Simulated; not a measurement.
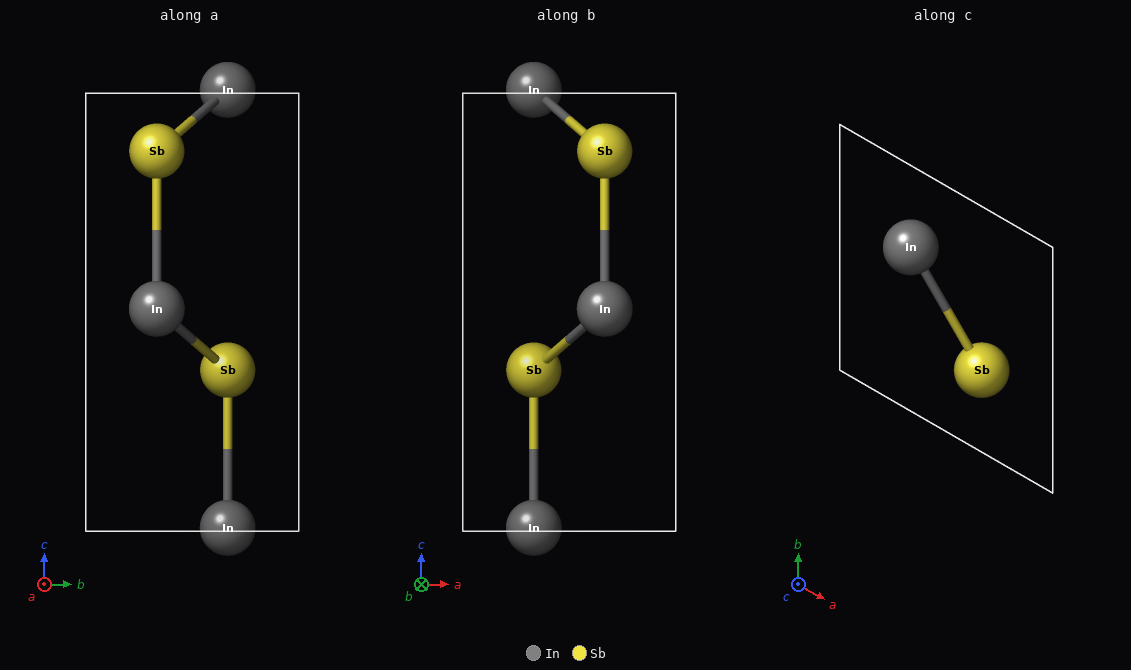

The crystal in a ball-and-stick representation, seen along the a axis, along the b axis and along the c axis. The conventional unit cell is outlined; an atom on or near a face, edge or corner is repeated at each equivalent position.

Lattice parameters: a = 4.393 Å, b = 4.393 Å, c = 7.832 Å, α = 90.00°, β = 90.00°, γ = 120.00°. Put a along x and b in the xy plane.

Q: Give the structure in the form of a POSCAR file, with free fractional coordinates to two decimals.

A:
```
In Sb
1.0
     4.393    0.000    0.000
    -2.197    3.805    0.000
     0.000    0.000    7.832
In Sb
2 2
Direct
  0.3333 0.6667 0.01
  0.6667 0.3333 0.51
  0.3333 0.6667 0.37
  0.6667 0.3333 0.87
```

The initial geometry was a structure type filled with these elements by a generator (whether the compound takes this form wasn't checked). The cell was then strained or its atoms displaced on purpose. A calculation with the program used it as input.

At this level of theory the cell isn't at rest (compressed, at 5 GPa), so its distances can differ from those at equilibrium, the more so the softer the solid.

Time and hardware: the PBE single point behind this (4 atoms in its input) took 5.8 s (wall time) on 4 threads of Intel Xeon at 2.5 GHz (Skylake/Cascade Lake), with a peak memory of 0.47 GiB. The host was shared, so the time is rough. The program was a development build.
